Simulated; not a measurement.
# Does disorder add resistance in series? Al(111) layers with 50 % Ti

Two lengths of the disordered region are known. What area resistance does the third give?

**Method.** Plane waves with PAW datasets at their recommended cutoffs (420 eV for most), Fermi-Dirac smearing; ballistic transmission by layer matching. The area resistance is RA = A (h/2e²)(1/T − 1/N), with T the zone-mean transmission per spin and N the lead's channels, both averaged over a few energies near the Fermi level; for magnets each spin is taken apart, with h/e², and the two conduct in parallel. Lateral cell 2x2, PBE, a fresh random draw for each length.

Results; the value marked ? is to be predicted:

```tsv
length (Å)	channels N	RA (fΩ m²)
9.35	5.470	2.61
18.7	5.483	3.23
28.0	5.470	?
```

Worked fit:

Ohm's law makes RA linear in the length: the slope is (3.23 − 2.61)/(18.7 − 9.35) = 0.0662 fΩ m² per Å, or 66 µΩ cm. Then 3.23 + 0.0662 × 9.35. Predicted: 3.85 fΩ m².

Check against the run:

4.83 fΩ m², so the prediction is 20 % too low. The three lengths together give 119 µΩ cm. Single draws scatter; these runs don't part the causes of the miss, and leave the question open.

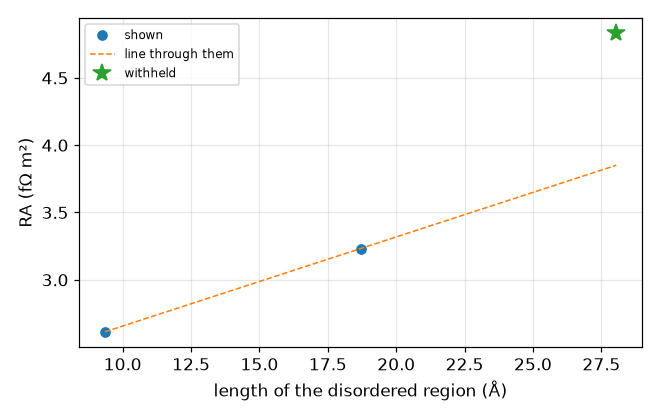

Area resistance against length.

**Limits.** The scatterers repeat sideways with the small cell. The slope is a raw one; a model of isotropic scattering puts it 1.00 times the bulk value over these lengths. Atoms sit unrelaxed on the host's lattice, and the pair may not mix at random in practice.

Measured cost of this study's runs, whether or not they are used above (SCF and transmission, PBE, k-mesh 5×5×1, cutoff 420 eV), all on 4 threads of Arm Neoverse V2, shared host:

| formula | atoms | wall time |
| --- | --- | --- |
| TiAl4 | 40 | 5.7 min |
| Ti2Al5 | 56 | 9 min |
| TiAl2 | 72 | 12 min |

[Logs are printed without paths, hosts, clocks, repeated set-up lines and the standing remarks that a program may print on its own settings, such as how far it seeks lower states.]
